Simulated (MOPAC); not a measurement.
## Polarizability calculation of C₃H₉Ga

The run: polarizability calculation of C₃H₉Ga. Method and program: PM7-, closed shell (MOPAC 23.2.5).

The atoms were displaced at random from an optimised geometry.

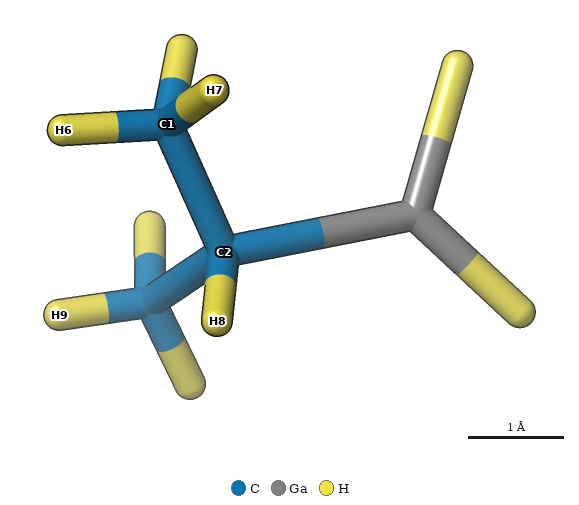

**Figure 1.** The input geometry (stick view, seen at a tilt; atoms are numbered from 1 in the order of the input). Sticks mark near contacts.

The input (job.mop):
```
STATIC 1SCF SINGLET PM7- AUX(PRECISION=6) T=10M THREADS=1
C3H9Ga

C  -0.34980 1  0.25646 1 -1.34398 1
C   0.46644 1  0.27902 1 -0.05656 1
C  -0.32037 1  1.08649 1  0.97894 1
Ga  0.64856 1 -1.73308 1  0.54580 1
H  -1.16263 1 -0.28196 1 -1.39192 1
H  -0.56073 1  1.28867 1 -1.75178 1
H   0.32742 1 -0.23297 1 -2.22782 1
H   1.43680 1  0.74907 1 -0.20062 1
H  -0.45839 1  2.02230 1  0.68224 1
H   0.09451 1  1.05428 1  1.94609 1
H  -1.39080 1  0.65812 1  1.09387 1
H  -0.37844 1 -2.85823 1 -0.11229 1
H   1.60990 1 -2.27832 1  1.58554 1
```

File mol.xyz:
```
13
C3H9Ga
C     -0.349803     0.256461    -1.343981
C      0.466440     0.279015    -0.056555
C     -0.320371     1.086494     0.978942
Ga     0.648562    -1.733085     0.545801
H     -1.162627    -0.281961    -1.391918
H     -0.560728     1.288668    -1.751778
H      0.327415    -0.232969    -2.227818
H      1.436799     0.749069    -0.200619
H     -0.458392     2.022302     0.682243
H      0.094510     1.054276     1.946089
H     -1.390797     0.658119     1.093870
H     -0.378443    -2.858228    -0.112288
H      1.609901    -2.278318     1.585540
```

Machine: 1 thread of Arm Neoverse N1, 98 GiB of memory available, shared host.

Run as:
```bash
obabel mol.xyz -omop -xk "STATIC 1SCF SINGLET PM7- AUX(PRECISION=6) T=10M THREADS=1" -O job.mop
mopac job.mop
```

What the program printed:
```
MOPAC v23.2.5
PM7- CALCULATION RESULTS

 *  PM7        - The PM7 Hamiltonian to be used
 *  SINGLET    - SPIN STATE DEFINED AS A SINGLET
 *  STATIC     - CALCULATE STATIC FIELD POLARIZABILITIES
 *  1SCF       - DO 1 SCF AND THEN STOP
 *  THREADS=1  - MULTI-THREADING NOT USED
 *  AUX        - OUTPUT AUXILIARY INFORMATION
STATIC 1SCF SINGLET PM7- AUX(PRECISION=6) T=10M THREADS=1
 C3H9Ga

   ATOM   CHEMICAL          X               Y               Z
  NUMBER   SYMBOL      (ANGSTROMS)     (ANGSTROMS)     (ANGSTROMS)

     1       C         -0.34980000  *   0.25646000  *  -1.34398000  *
     2       C          0.46644000  *   0.27902000  *  -0.05656000  *
     3       C         -0.32037000  *   1.08649000  *   0.97894000  *
     4      Ga          0.64856000  *  -1.73308000  *   0.54580000  *
     5       H         -1.16263000  *  -0.28196000  *  -1.39192000  *
     6       H         -0.56073000  *   1.28867000  *  -1.75178000  *
     7       H          0.32742000  *  -0.23297000  *  -2.22782000  *
     8       H          1.43680000  *   0.74907000  *  -0.20062000  *
     9       H         -0.45839000  *   2.02230000  *   0.68224000  *
    10       H          0.09451000  *   1.05428000  *   1.94609000  *
    11       H         -1.39080000  *   0.65812000  *   1.09387000  *
    12       H         -0.37844000  *  -2.85823000  *  -0.11229000  *
    13       H          1.60990000  *  -2.27832000  *   1.58554000  *

          CARTESIAN COORDINATES

    NO.       ATOM           X           Y           Z

     1         C         -0.3498      0.2565     -1.3440
     2         C          0.4664      0.2790     -0.0566
     3         C         -0.3204      1.0865      0.9789
     4        Ga          0.6486     -1.7331      0.5458
     5         H         -1.1626     -0.2820     -1.3919
     6         H         -0.5607      1.2887     -1.7518
     7         H          0.3274     -0.2330     -2.2278
     8         H          1.4368      0.7491     -0.2006
     9         H         -0.4584      2.0223      0.6822
    10         H          0.0945      1.0543      1.9461
    11         H         -1.3908      0.6581      1.0939
    12         H         -0.3784     -2.8582     -0.1123
    13         H          1.6099     -2.2783      1.5855

           Empirical Formula: C3 H9 Ga  =    13 atoms

      MOLECULAR POINT GROUP   :   C1

 SINGLET STATE CALCULATION

      RHF CALCULATION, NO. OF DOUBLY OCCUPIED LEVELS = 12

 -------------------------------------------------------------------------------
 STATIC 1SCF SINGLET PM7- AUX(PRECISION=6) T=10M THREADS=1
 C3H9Ga

     1SCF WAS SPECIFIED, SO BFGS WAS NOT USED
     SCF FIELD WAS ACHIEVED

                              PM7- CALCULATION

          FINAL HEAT OF FORMATION =         14.33806 KCAL/MOL =      59.99046 KJ/MOL

          COSMO AREA              =        127.25 SQUARE ANGSTROMS
          COSMO VOLUME            =        116.45 CUBIC ANGSTROMS

          IONIZATION POTENTIAL    =          9.322528 EV
          HOMO LUMO ENERGIES (EV) =         -9.323  1.227
          NO. OF FILLED LEVELS    =         12
          MOLECULAR WEIGHT        =        114.8391         POINT GROUP:  C1

          MOLECULAR DIMENSIONS (Angstroms)

            Atom       Atom       Distance
            H    13    H     6     5.34535
            H    10    H    12     4.29920
            H     8    H    11     3.09485

          SCF CALCULATIONS        =          1

          WALL-CLOCK TIME         =      0.016 SECONDS
          COMPUTATION TIME        =      0.015 SECONDS

   ATOM   CHEMICAL          X               Y               Z
  NUMBER   SYMBOL      (ANGSTROMS)     (ANGSTROMS)     (ANGSTROMS)

     1       C         -0.34980000  *   0.25646000  *  -1.34398000  *
     2       C          0.46644000  *   0.27902000  *  -0.05656000  *
     3       C         -0.32037000  *   1.08649000  *   0.97894000  *
     4      Ga          0.64856000  *  -1.73308000  *   0.54580000  *
     5       H         -1.16263000  *  -0.28196000  *  -1.39192000  *
     6       H         -0.56073000  *   1.28867000  *  -1.75178000  *
     7       H          0.32742000  *  -0.23297000  *  -2.22782000  *
     8       H          1.43680000  *   0.74907000  *  -0.20062000  *
     9       H         -0.45839000  *   2.02230000  *   0.68224000  *
    10       H          0.09451000  *   1.05428000  *   1.94609000  *
    11       H         -1.39080000  *   0.65812000  *   1.09387000  *
    12       H         -0.37844000  *  -2.85823000  *  -0.11229000  *
    13       H          1.60990000  *  -2.27832000  *   1.58554000  *

                             CARTESIAN COORDINATES

   1    C       -0.349800000     0.256460000    -1.343980000
   2    C        0.466440000     0.279020000    -0.056560000
   3    C       -0.320370000     1.086490000     0.978940000
   4   Ga        0.648560000    -1.733080000     0.545800000
   5    H       -1.162630000    -0.281960000    -1.391920000
   6    H       -0.560730000     1.288670000    -1.751780000
   7    H        0.327420000    -0.232970000    -2.227820000
   8    H        1.436800000     0.749070000    -0.200620000
   9    H       -0.458390000     2.022300000     0.682240000
  10    H        0.094510000     1.054280000     1.946090000
  11    H       -1.390800000     0.658120000     1.093870000
  12    H       -0.378440000    -2.858230000    -0.112290000
  13    H        1.609900000    -2.278320000     1.585540000

           Empirical Formula: C3 H9 Ga  =    13 atoms

      MOLECULAR POINT GROUP   :   C1

                  EIGENVALUES
 -28.03331 -23.81032 -20.19831 -17.95039 -14.90705 -14.37908 -13.54067 -13.10937
 -11.71765 -11.32202 -10.46609  -9.32253   1.22736   2.58532   3.31413   4.49099
   5.04024   5.14243   5.34755   5.77679   6.14952   6.55377   6.89180   7.65939
   7.72525

              NET ATOMIC CHARGES AND DIPOLE CONTRIBUTIONS

  ATOM NO.   TYPE          CHARGE      No. of ELECS.   s-Pop       p-Pop
    1          C          -0.433000        4.4330     1.05138     3.38162
    2          C          -0.238607        4.2386     1.07728     3.16133
    3          C          -0.438660        4.4387     1.03886     3.39980
    4         Ga           0.139353        2.8606     1.20070     1.65995
    5          H           0.126392        0.8736     0.87361
    6          H           0.138860        0.8611     0.86114
    7          H           0.134522        0.8655     0.86548
    8          H           0.127264        0.8727     0.87274
    9          H           0.132098        0.8679     0.86790
   10          H           0.132706        0.8673     0.86729
   11          H           0.143631        0.8564     0.85637
   12          H           0.012397        0.9876     0.98760
   13          H           0.023043        0.9770     0.97696
 DIPOLE           X         Y         Z       TOTAL
 POINT-CHG.     0.278    -1.320     0.184     1.361
 HYBRID        -0.195     0.605    -0.236     0.678
 SUM            0.082    -0.714    -0.052     0.721

          ATOMIC ORBITAL ELECTRON POPULATIONS

     Atom    s        px        py        pz
    1  C   1.05138   1.14191   1.16315   1.07656
    2  C   1.07728   1.05744   1.11963   0.98425
    3  C   1.03886   1.14163   1.14563   1.11255
    4 Ga   1.20070   0.50359   0.73273   0.42362
    5  H   0.87361
    6  H   0.86114
    7  H   0.86548
    8  H   0.87274
    9  H   0.86790
   10  H   0.86729
   11  H   0.85637
   12  H   0.98760
   13  H   0.97696

    THE F-F METHOD IS PERFORMED USING BOTH AN ENERGY
    AND DIPOLE MOMENT EXPANSION.  THESE RESULTS ARE
    LISTED BELOW AS "H.o.F." AND "Dipole", RESPECTIVELY.

          MOLECULAR WEIGHT =  114.84

          ROTATIONAL CONSTANTS IN CM(-1)

          A =    0.25776204   B =    0.08703251   C =    0.07094783

           PRINCIPAL MOMENTS OF INERTIA IN UNITS OF 10**(-40)*GRAM-CM**2

          A =      108.5992   B =      321.6356   C =      394.5540

 ROTATION MATRIX FOR ORIENTATION OF MOLECULE:

         0.314060    0.056007   -0.947750
        -0.911089    0.298508   -0.284271
         0.266989    0.952762    0.144777

          CARTESIAN COORDINATES

    NO.       ATOM         X         Y         Z

     1         C       -1.6971   -1.2516    0.1213
     2         C       -1.1176    0.0275   -0.4723
     3         C       -1.8239    1.2110    0.1938
     4        Ga        0.9336    0.0110    0.0143
     5         H       -1.4747   -1.5035    1.0378
     6         H       -2.8127   -1.3438   -0.0312
     7         H       -1.2745   -2.2018   -0.5093
     8         H       -1.2796    0.0849   -1.5464
     9         H       -2.7991    1.2000    0.0156
    10         H       -1.4061    2.1461   -0.0502
    11         H       -1.7391    1.1327    1.3467
    12         H        1.4605   -1.0094    1.2122
    13         H        2.0099    0.8927   -0.5913

 ENERGY OF "REORIENTED" SYSTEM WITHOUT FIELD:       14.33806 Kcal/mol

 APPLIED ELECTRIC FIELD MAGNITUDE:         0.10284 VOLTS PER ANGSTROM
    Step  1 of 36 done (+X)
    Step  2 of 36 done (-X)
    Step  3 of 36 done (+2X)
    Step  4 of 36 done (-2X)
    Step  5 of 36 done (+Y)
    Step  6 of 36 done (-Y)
    Step  7 of 36 done (+2Y)
    Step  8 of 36 done (-2Y)
    Step  9 of 36 done (+Y+X)

                     H.o.F.         Dipole

     X             -0.260829      -0.260840
     Y              0.101438       0.101457
     X             -0.046226      -0.046225

 MAGNITUDE:         0.283652       0.283668  (A.U.)
                    0.720971       0.721013  (DEBYE)

 Polarizability Tensor from Heat of Formation:

                     1          2          3
 ------------------------------------------
          1  57.876021
          2  -0.621782  50.595248
          3   3.627830  -2.148029  49.598147

    ROOT NO.    1           2           3

            47.23406    51.38543    59.44993

         1  -0.25633     0.30925    -0.91578
         2   0.48639     0.86001     0.15427
         3   0.83529    -0.40588    -0.37087

 Polarizability Tensor from Dipole Moment:

                     1          2          3
 ------------------------------------------
          1  57.852615
          2  -0.643398  50.582358
          3   3.639653  -2.164270  49.592700

    ROOT NO.    1           2           3

            47.21279    51.36953    59.44535

         1  -0.25611     0.31284    -0.91462
         2   0.48731     0.85894     0.15734
         3   0.83483    -0.40541    -0.37243

 Average Polarizability from:     H.o.F         Dipole
                               52.689806      52.675891  A.U.
                                7.807575       7.805514  ANG.**3
                            1.561473D-23   1.561061D-23  ESU

 *                    *
 * JOB ENDED NORMALLY *
 *                    *

 TOTAL JOB TIME:             0.09 SECONDS

 == MOPAC DONE ==
```

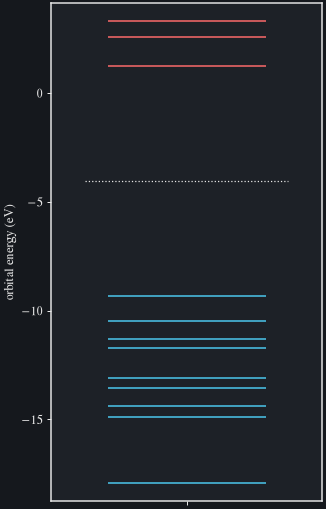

**Figure 2.** Orbital energies near the frontier; the dotted line parts filled from empty levels, and levels within 0.02 eV of each other stand side by side. Highest filled −9.32 eV, lowest empty 1.23 eV, 10.55 eV apart.

Key numbers:

```csv
quantity,value
outcome,converged
heat of formation,14.34 kcal/mol
basis functions,25
HOMO,−9.32 eV
LUMO,1.23 eV
dipole moment,0.72 D
peak memory,0.12 GiB
```

MOPAC's energies along a path are heats of formation.
